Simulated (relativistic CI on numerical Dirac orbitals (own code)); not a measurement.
**Relativistic CI calculation for V⁴⁺**

V⁴⁺. Computed at this level: Dirac-Coulomb-Breit CI, KLI orbitals optimised for each configuration, model QED (radiative potential, 1s self-energy scaled to tabulated hydrogen-like ionisation energies), valence Slater integrals scaled by 0.65, one configuration in a parametric crystal field (relativistic CI on numerical Dirac orbitals, in-house).

**The input**
```
atom V  Z=23  charge=4  electrons=19
nucleus A=51  rms_radius_fm=3.6002
hamiltonian dirac-coulomb  breit=on  qed=on  c_scale=1
orbitals kli  potential=per-configuration
slater_scale 0.65
correlation none
mixing on
configurations
  [Ar] 3d
end
crystal_field D3d 10Dq=9000 Dsigma=-120 Dtau=270
```

Hardware: 1 CPU thread, shared host.

The program writes its results to a structured record and prints no log; tables and figures of this report are taken from that record.

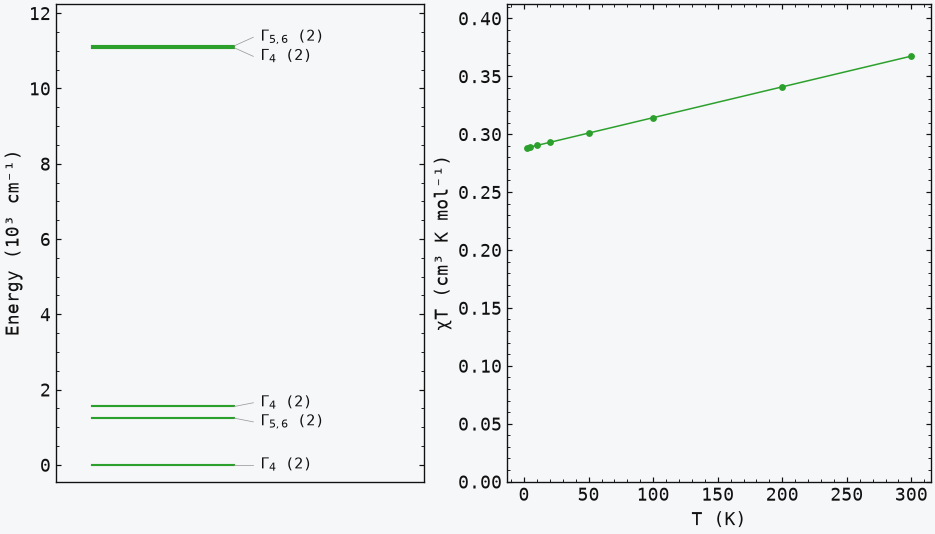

V⁴⁺ (3d) in a field of D3d symmetry with 10Dq = 9,000, Dσ = −120, Dτ = 270 cm⁻¹. Labels give the double-group representation and, in brackets, the degeneracy; the lowest 5 of 5 levels are drawn. One open-shell configuration in a parametric field without covalency; powder susceptibility by Van Vleck's formula. The ground level is Γ₄, a Kramers doublet, with total spin S = 0.50 (from expectation values); its principal g values, for an effective spin of 1/2, are 1.64, 1.64 and 1.95. The next level lies at 1,240 cm⁻¹ (Γ₅,₆). The field lowers the ground state by 4,650 cm⁻¹ against the free ion. χT is 0.288 cm³ K mol⁻¹ at 2 K, 0.301 at 50 K and 0.367 at 300 K, an effective moment of 1.71 μB at room temperature.

**Results in brief**

```
       quantity      value
        outcome  converged
levels computed          5
```
